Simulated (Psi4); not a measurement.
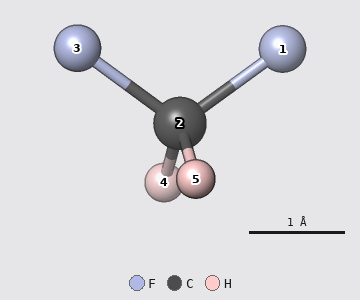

Figure 1. The structure as given in the input (ball-and-stick view, seen at a tilt; atoms are numbered from 1 in the order of the input).

Single-point calculation, with input and output: CH₂F₂

The run: single-point calculation of CH₂F₂. Method and program: CASSCF/def2-SVP, RHF (Psi4 1.11).

The geometry comes from this level: PBE0-D4/def2-TZVP.

### Input file (ch2f2.py)
```python
import psi4

psi4.set_memory(1600000000)
psi4.set_num_threads(1)
psi4.set_output_file('psi4.out', False)

geom = psi4.geometry("""
0 1
F     -1.073300     0.191200     0.698300
C      0.010100    -0.016900    -0.082300
F      1.090500    -0.179200     0.713200
H     -0.142700    -0.932900    -0.659500
H      0.165300     0.864200    -0.711100
units angstrom
symmetry c1
""")

psi4.set_options({
    'basis': 'def2-SVP',
    'reference': 'rhf',
    'puream': True,
    'scf_type': 'df',
    'restricted_docc': [10],
    'active': [6],
    'mcscf_type': 'df',
    'mcscf_maxiter': 80,
    'mcscf_r_convergence': 0.0001,
    'mcscf_e_convergence': 1e-06,
    'nat_orbs': True,
})

e_tot, wfn = psi4.energy('casscf', return_wfn=True)
print(f'casscf energy: {e_tot:.10f} Eh')
for k, v in sorted(psi4.core.scalar_variables().items()):
    print(f'{k:45s} {v:18.10f}')
```

Run on 1 thread of Intel Xeon @ 3.00GHz (Skylake/Cascade Lake), 12 GiB of memory available, shared host.

Launch command:
```bash
python ch2f2.py
```

### What the program printed
```
Psi4 1.11 release

   => Loading Basis Set <=

    Name: DEF2-SVP
    Role: ORBITAL
    Keyword: BASIS

         ---------------------------------------------------------
                                   SCF
                              RHF Reference
                        1 Threads,   1525 MiB Core
         ---------------------------------------------------------

  ==> Geometry <==

    Molecular point group: c1
    Full point group: C1

    Geometry (in Angstrom), charge = 0, multiplicity = 1:

       Center              X                  Y                   Z               Mass
    ------------   -----------------  -----------------  -----------------  -----------------
         F           -1.082350704635     0.192047042128     0.228271803451    18.998403162730
         C            0.001049295365    -0.016052957872    -0.552328196549    12.000000000000
         F            1.081449295365    -0.178352957872     0.243171803451    18.998403162730
         H           -0.151750704635    -0.932052957872    -1.129528196549     1.007825032230
         H            0.156249295365     0.865047042128    -1.181128196549     1.007825032230

  Running in c1 symmetry.

  Rotational constants: A =      1.66146  B =      0.35522  C =      0.31074 [cm^-1]
  Rotational constants: A =  49809.34438  B =  10649.09100  C =   9315.63596 [MHz]
  Nuclear repulsion =   77.468210530799951

  Charge       = 0
  Multiplicity = 1
  Electrons    = 26
  Nalpha       = 13
  Nbeta        = 13

  ==> Algorithm <==

  SCF Algorithm Type is DF.
  DIIS enabled.
  MOM disabled.
  Fractional occupation disabled.
  Guess Type is SAD.
  Energy threshold   = 1.00e-08
  Density threshold  = 1.00e-08
  Integral threshold = 1.00e-12

  ==> Primary Basis <==

  Basis Set: DEF2-SVP
    Blend: DEF2-SVP
    Number of shells: 24
    Number of basis functions: 52
    Number of Cartesian functions: 55
    Spherical Harmonics?: true
    Max angular momentum: 2

   => Loading Basis Set <=

    Name: (DEF2-SVP AUX)
    Role: JKFIT
    Keyword: DF_BASIS_SCF

  ==> Integral Setup <==

  DFHelper Memory: AOs need 0.006 GiB; user supplied 1.118 GiB.
  SCF_SUBTYPE=INCORE selected. In-core MEM_DF algorithm will be used.
  Using in-core AOs.

  ==> MemDFJK: Density-Fitted J/K Matrices <==

    J tasked:                   Yes
    K tasked:                   Yes
    wK tasked:                   No
    Memory [MiB]:              1144
    Algorithm:                 Core
    Schwarz Cutoff:           1E-12
    Mask sparsity (%):       0.0740
    Fitting Condition:        1E-10

   => Auxiliary Basis Set <=

  Basis Set: (DEF2-SVP AUX)
    Blend: DEF2-UNIVERSAL-JKFIT
    Number of shells: 87
    Number of basis functions: 265
    Number of Cartesian functions: 315
    Spherical Harmonics?: true
    Max angular momentum: 4

  Minimum eigenvalue in the overlap matrix is 1.5088280383E-02.
  Reciprocal condition number of the overlap matrix is 3.4491552795E-03.
    Using symmetric orthogonalization.

  ==> Pre-Iterations <==

  SCF Guess: Superposition of Atomic Densities via on-the-fly atomic UHF (no occupation information).

   -------------------------
    Irrep   Nso     Nmo
   -------------------------
     A         52      52
   -------------------------
    Total      52      52
   -------------------------

  ==> Iterations <==

                           Total Energy        Delta E     RMS |[F,P]|

   @DF-RHF iter SAD:  -237.13286910618964   -2.37133e+02   0.00000e+00
   @DF-RHF iter   1:  -237.66385617112232   -5.30987e-01   6.43790e-03 ADIIS/DIIS
   @DF-RHF iter   2:  -237.69997461248335   -3.61184e-02   3.39065e-03 ADIIS/DIIS
   @DF-RHF iter   3:  -237.71001574549456   -1.00411e-02   5.36668e-04 ADIIS/DIIS
   @DF-RHF iter   4:  -237.71045700601525   -4.41261e-04   1.05250e-04 ADIIS/DIIS
   @DF-RHF iter   5:  -237.71047780430217   -2.07983e-05   2.85016e-05 DIIS
   @DF-RHF iter   6:  -237.71048007708876   -2.27279e-06   7.17737e-06 DIIS
   @DF-RHF iter   7:  -237.71048024203236   -1.64944e-07   1.07462e-06 DIIS
   @DF-RHF iter   8:  -237.71048024523731   -3.20495e-09   1.03300e-07 DIIS
   @DF-RHF iter   9:  -237.71048024526067   -2.33626e-11   1.23415e-08 DIIS
   @DF-RHF iter  10:  -237.71048024526107   -3.97904e-13   2.53432e-09 DIIS
  Energy and wave function converged.

  ==> Post-Iterations <==

    Orbital Energies [Eh]
    ---------------------

    Doubly Occupied:

       1A    -26.298884     2A    -26.298847     3A    -11.411631
       4A     -1.636828     5A     -1.572634     6A     -0.957370
       7A     -0.778564     8A     -0.770489     9A     -0.755286
      10A     -0.664606    11A     -0.629510    12A     -0.619532
      13A     -0.534556

    Virtual:

      14A      0.189120    15A      0.238343    16A      0.294625
      17A      0.348666    18A      0.643400    19A      0.704366
      20A      0.709970    21A      0.747564    22A      0.824774
      23A      0.827628    24A      1.300629    25A      1.327441
      26A      1.396211    27A      1.442985    28A      1.629612
      29A      1.646258    30A      1.649624    31A      1.785677
      32A      1.918538    33A      1.961888    34A      2.065731
      35A      2.114661    36A      2.132876    37A      2.142174
      38A      2.307330    39A      2.444261    40A      2.537031
      41A      3.068954    42A      3.094028    43A      3.436638
      44A      3.447998    45A      3.452147    46A      3.487897
      47A      3.515611    48A      3.753167    49A      3.806615
      50A      3.876778    51A      4.157745    52A      4.253193

    Final Occupation by Irrep:
              A
    DOCC [    13 ]
    NA   [    13 ]
    NB   [    13 ]

  @DF-RHF Final Energy:  -237.71048024526107

   => Energetics <=

    Nuclear Repulsion Energy =             77.4682105307999507
    One-Electron Energy =                -484.4999087801593873
    Two-Electron Energy =                 169.3212180040983981
    Total Energy =                       -237.7104802452610670

Computation Completed

Properties will be evaluated at   0.000000,   0.000000,   0.000000 [a0]

Properties computed using the SCF density matrix

 Multipole Moments:

 ------------------------------------------------------------------------------------
     Multipole            Electronic (a.u.)      Nuclear  (a.u.)        Total (a.u.)
 ------------------------------------------------------------------------------------

 L = 1.  Multiply by 2.5417464519 to convert [e a0] to [Debye]
 Dipole X            :         -0.0033901            0.0050676            0.0016775
 Dipole Y            :          0.0497886           -0.0757344           -0.0259458
 Dipole Z            :          1.7189752           -2.6109082           -0.8919330
 Magnitude           :                                                    0.8923119

 ------------------------------------------------------------------------------------

	total time  =          1 seconds =       0.02 minutes
  Constructing Basis Sets for MCSCF...

   => Loading Basis Set <=

    Name: (DEF2-SVP AUX)
    Role: JKFIT
    Keyword: DF_BASIS_SCF

         ---------------------------------------------------------
                Multi-Configurational Self-Consistent Field
                            (a 'D E T C I' module)

         ---------------------------------------------------------

   ==> Parameters <==

    EX LEVEL       =        6      H0 BLOCKSIZE  =     1000
    VAL EX LEVEL   =        0      H0 GUESS SIZE =     1000
    H0COUPLINGSIZE =        0      H0 COUPLING   =       NO
    MAXITER        =       12      NUM PRINT     =       20
    NUM ROOTS      =        1      ICORE         =        1
    PRINT LVL      =        1      FCI           =      YES
    R CONV         = 1.00e-07      MIXED         =      YES
    E CONV         = 1.00e-06      MIXED4        =      YES
    R4S            =       NO      REPL OTF      =       NO
    DIAG METHOD    =      SEM      FOLLOW ROOT   =        0
    PRECONDITIONER = DAVIDSON      UPDATE        = DAVIDSON
    S              =   0.0000      Ms0           =      YES
    GUESS VECTOR   =  H0BLOCK      OPENTYPE      =     NONE
    COLLAPSE SIZE  =        1      HD AVG        = EVANGELISTI
    MAX NUM VECS   =       13      REF SYM       =     AUTO
    IOPEN        =       NO

    EX ALLOW       =  1  1  1  1  1  1
    STATE AVERAGE  =  0(1.00)

   ==> CI Orbital and Space information <==

   ------------------------------------
               Space    Total     A
   ------------------------------------
                 Nso       52    52
                 Nmo       52    52
               Ndocc       13    13
               Nsocc        0     0
   ------------------------------------
               MCSCF Spaces
   ------------------------------------
         Frozen DOCC        0     0
     Restricted DOCC       10    10
              Active        6     6
     Restricted UOCC       36    36
         Frozen UOCC        0     0
   ------------------------------------

   ==> Setting up CI strings <==

    There are 20 alpha and 20 beta strings
    The CI space requires 400 (4.00E+02) determinants and 1 blocks

   ==> Setting up DF-MCSCF integrals <==

  DFHelper Memory: AOs need 0.006 GiB; user supplied 1.192 GiB.
  SCF_SUBTYPE=INCORE selected. In-core MEM_DF algorithm will be used.
  Using in-core AOs.

  ==> MemDFJK: Density-Fitted J/K Matrices <==

    J tasked:                   Yes
    K tasked:                   Yes
    wK tasked:                   No
    Memory [MiB]:              1220
    Algorithm:                 Core
    Schwarz Cutoff:           1E-12
    Mask sparsity (%):       0.0740
    Fitting Condition:        1E-10

   => Auxiliary Basis Set <=

  Basis Set: (DEF2-SVP AUX)
    Blend: DEF2-UNIVERSAL-JKFIT
    Number of shells: 87
    Number of basis functions: 265
    Number of Cartesian functions: 315
    Spherical Harmonics?: true
    Max angular momentum: 4

  DFHelper Memory: AOs need 0.006 GiB; user supplied 1.192 GiB.
  SCF_SUBTYPE=INCORE selected. In-core MEM_DF algorithm will be used.
  Using in-core AOs.

   ==> Starting DF-MCSCF iterations <==

           Iter         Total Energy       Delta E   Orb RMS    CI RMS  NCI NORB
   @DF-MCSCF  1:   -237.713128416279   -2.6482e-03  5.56e-04  1.14e-13    1    1  Initial CI
      Warning! Maxstep = 0.69, scaling to 0.50
   @DF-MCSCF  2:   -237.731058727419   -1.7930e-02  2.06e-03  2.91e-07    7    1  TS
   @DF-MCSCF  3:   -237.745810663867   -1.4752e-02  1.79e-03  5.46e-07    7    1  TS
   @DF-MCSCF  4:   -237.754081244155   -8.2706e-03  1.16e-03  3.51e-07    7    1  TS, DIIS
   @DF-MCSCF  5:   -237.757745030052   -3.6638e-03  7.39e-04  3.05e-07    7    1  TS, DIIS
   @DF-MCSCF  6:   -237.759824173563   -2.0791e-03  4.82e-04  3.00e-07    7    1  TS, DIIS
   @DF-MCSCF  7:   -237.759946695844   -1.2252e-04  2.56e-04  2.34e-07    6    1  TS, DIIS
   @DF-MCSCF  8:   -237.760077974276   -1.3128e-04  1.80e-04  5.12e-08    7    1  TS, DIIS
   @DF-MCSCF  9:   -237.760252707753   -1.7473e-04  2.37e-04  4.71e-08    7    1  TS, DIIS
   @DF-MCSCF 10:   -237.760075423820    1.7728e-04  1.50e-04  4.56e-08    7    1  TS, DIIS
   @DF-MCSCF 11:   -237.760034566212    4.0858e-05  5.72e-05  3.26e-08    7    1  TS, DIIS
   @DF-MCSCF 12:   -237.760035682444   -1.1162e-06  2.62e-05  1.25e-08    7    1  TS, DIIS
   @DF-MCSCF 13:   -237.760035404828    2.7762e-07  1.07e-05  6.15e-09    7    1  TS, DIIS

          @DF-MCSCF has converged!

   @DF-MCSCF Final Energy: -237.760035404828074

   Computing CI Natural Orbitals

   ==> Starting CI iterations <==

    H0 Block Eigenvalue = -237.76003540

    Simultaneous Expansion Method (Block Davidson Method)
    Using 1 initial trial vectors

     Iter   Root       Total Energy       Delta E      C RMS

   @CI  0:     0   -237.760035404828   -1.1196E+01   4.6957E-13
    Warning: Norm of correction (root 0) is < 1.0E-13
   @CI  1:     0   -237.760035404828   1.7764E-15   3.4784E-13 c

   ==> Energetics <==

    SCF energy =         -237.710480245261067
    Total MCSCF energy = -237.760035404828074

   ==> MCSCF root 0 information <==

    MCSCF Root 0 energy =  -237.760035404828074

   Active Space Natural occupation numbers:

         A   1.991255         A   1.981608         A   1.978249
         A   0.019752         A   0.019500         A   0.009635

   The 20 most important determinants:

    *   1    0.987819  (    0,    0)  11AX 12AX 13AX
    *   2   -0.065999  (    4,    4)  11AX 12AX 15AX
    *   3   -0.058139  (    2,    2)  11AX 13AX 14AX
    *   4   -0.055247  (   12,   12)  12AX 13AX 16AX
    *   5   -0.050253  (    2,    4)  11AX 12AB 13AA 14AA 15AB
    *   6   -0.050253  (    4,    2)  11AX 12AA 13AB 14AB 15AA
    *   7   -0.041272  (    1,    1)  11AX 12AX 14AX
    *   8   -0.035704  (    1,    5)  11AX 12AA 13AB 14AA 15AB
    *   9   -0.035704  (    5,    1)  11AX 12AB 13AA 14AB 15AA
    *  10   -0.024787  (    5,    5)  11AX 13AX 15AX
    *  11   -0.020267  (   11,   11)  11AX 13AX 16AX
    *  12    0.019950  (    2,   12)  11AA 12AB 13AX 14AA 16AB
    *  13    0.019950  (   12,    2)  11AB 12AA 13AX 14AB 16AA
    *  14    0.019382  (    4,   12)  11AA 12AX 13AB 15AA 16AB
    *  15    0.019382  (   12,    4)  11AB 12AX 13AA 15AB 16AA
    *  16    0.014549  (    0,    7)  11AX 12AA 13AA 14AB 15AB
    *  17    0.014549  (    7,    0)  11AX 12AB 13AB 14AA 15AA
    *  18    0.012646  (    0,   17)  11AA 12AX 13AA 15AB 16AB
    *  19    0.012646  (   17,    0)  11AB 12AX 13AB 15AA 16AA
    *  20    0.011524  (    0,   15)  11AA 12AA 13AX 14AB 16AB

Properties will be evaluated at   0.000000,   0.000000,   0.000000 [a0]

Properties computed using the CASSCF density matrix

 Multipole Moments:

 ------------------------------------------------------------------------------------
     Multipole            Electronic (a.u.)      Nuclear  (a.u.)        Total (a.u.)
 ------------------------------------------------------------------------------------

 L = 1.  Multiply by 2.5417464519 to convert [e a0] to [Debye]
 Dipole X            :         -0.0033278            0.0050676            0.0017398
 Dipole Y            :          0.0506658           -0.0757344           -0.0250685
 Dipole Z            :          1.7497869           -2.6109082           -0.8611213
 Magnitude           :                                                    0.8614879

 ------------------------------------------------------------------------------------
```

### Standard output
```
casscf energy: -237.7600354048 Eh
CI CORRELATION ENERGY                              -0.0495551596
CI ROOT 0 CORRELATION ENERGY                       -0.0495551596
CI ROOT 0 TOTAL ENERGY                           -237.7600354048
CI TOTAL ENERGY                                  -237.7600354048
CURRENT CORRELATION ENERGY                         -0.0495551596
CURRENT ENERGY                                   -237.7600354048
CURRENT REFERENCE ENERGY                         -237.7104802453
DD SOLVATION ENERGY                                 0.0000000000
DETCI AVG DVEC NORM                                 0.0000000000
FCI CORRELATION ENERGY                             -0.0495551596
FCI TOTAL ENERGY                                 -237.7600354048
HF KINETIC ENERGY                                 237.2840302010
HF POTENTIAL ENERGY                              -474.9945104462
HF TOTAL ENERGY                                  -237.7104802453
HF VIRIAL RATIO                                     2.0017972134
MCSCF TOTAL ENERGY                               -237.7600354048
NUCLEAR REPULSION ENERGY                           77.4682105308
ONE-ELECTRON ENERGY                              -484.4999087802
PCM POLARIZATION ENERGY                             0.0000000000
PE ENERGY                                           0.0000000000
SCF ITERATION ENERGY                             -237.7104802453
SCF ITERATIONS                                     10.0000000000
SCF TOTAL ENERGY                                 -237.7104802453
TWO-ELECTRON ENERGY                               169.3212180041
```

### Results in brief

- outcome: converged
- total energy: −237.760035 hartree
- SCF energy: −237.710480 hartree
- CASSCF energy: −237.760035 hartree
- correlation energy: −0.049555 hartree
- basis functions: 52
- wall time: 3.3 s
- peak memory: 0.2 GiB

### Notes

Further notes kept with the run: active space taken by orbital order; may be a local solution.
